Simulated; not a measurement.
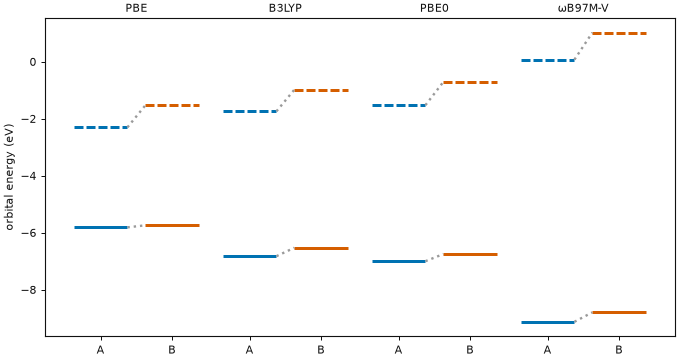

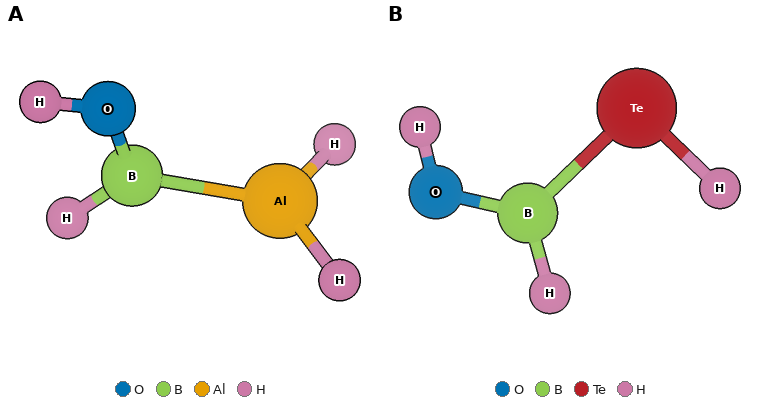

One change: A, AlBH₄O (SMILES O[BH][AlH2]), becomes B, BH₃TeO (SMILES OB[TeH]). AlH₂ on B is replaced by TeH. HOMO (solid) and LUMO (dashed) computed in def2-TZVPP at PBE0-D4/def2-TZVP geometries, both minima by their frequencies, gas phase. Empty levels above zero depend strongly on the basis.

> What does the change do to HOMO and LUMO?

PBE: the HOMO rises by 0.07 eV, the LUMO rises by 0.77 eV, and the separation goes from 3.51 to 4.21 eV. B3LYP: the HOMO rises by 0.29 eV, the LUMO rises by 0.76 eV, and the separation goes from 5.08 to 5.55 eV. PBE0: the HOMO rises by 0.25 eV, the LUMO rises by 0.81 eV, and the separation goes from 5.47 to 6.04 eV. ωB97M-V: the HOMO rises by 0.33 eV, the LUMO rises by 0.95 eV, and the separation goes from 9.20 to 9.82 eV.

> Do the functionals agree on the effect?

They agree on the direction for both levels; the HOMO shift lies between 0.07 and 0.33 eV and the LUMO shift between 0.76 and 0.95 eV, while the separations themselves differ by up to 5.7 eV between functionals.

Caveats: core potentials past krypton; spin-orbit coupling is left out, and with Te it can shift these values.
